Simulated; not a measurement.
# Layer-resolved density of states of TiGe₂N₄ bilayer

The density of states of TiGe₂N₄ bilayer, projected onto the atoms of each layer (LDA, 18 × 18 k-points in the plane). Symbols along the top name the layers, the dashed line is the valence edge. The brightest or darkest 1 % of values share one colour.

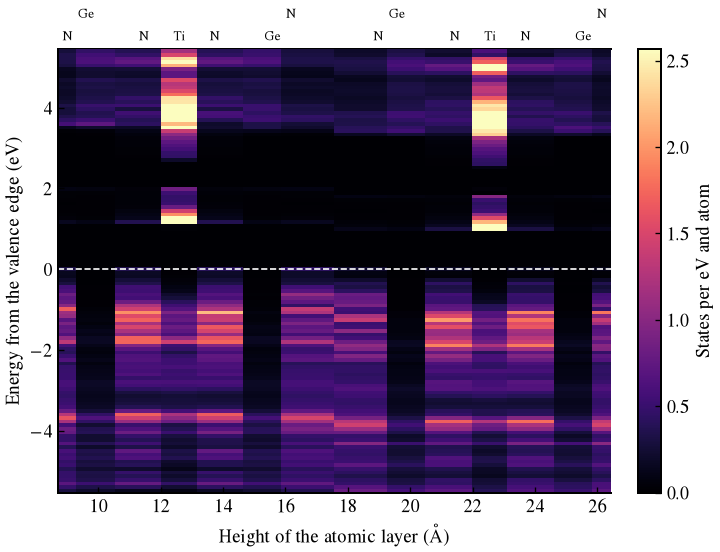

On this mesh of k-points the gap is 0.92 eV, and no layer has states in it. In the top 1 eV of the valence band the N layers at 9.0, 11.5 and 16.2 Å have the most states per atom (0.60 per eV), in the lowest 1 eV of the conduction band the Ti layers at 12.6 and 22.6 Å (1.55). The sheet is a model: the run doesn't tell whether it can be made.

Values given without a source come from calculations.

Measured cost: 63 s on 4 threads of Intel Xeon Platinum 8488C (Sapphire Rapids), shared host (SCF, bands and DOS, LDA, TiGe2N4, 14 atoms, k-mesh 18×18×1, cutoff 420 eV).
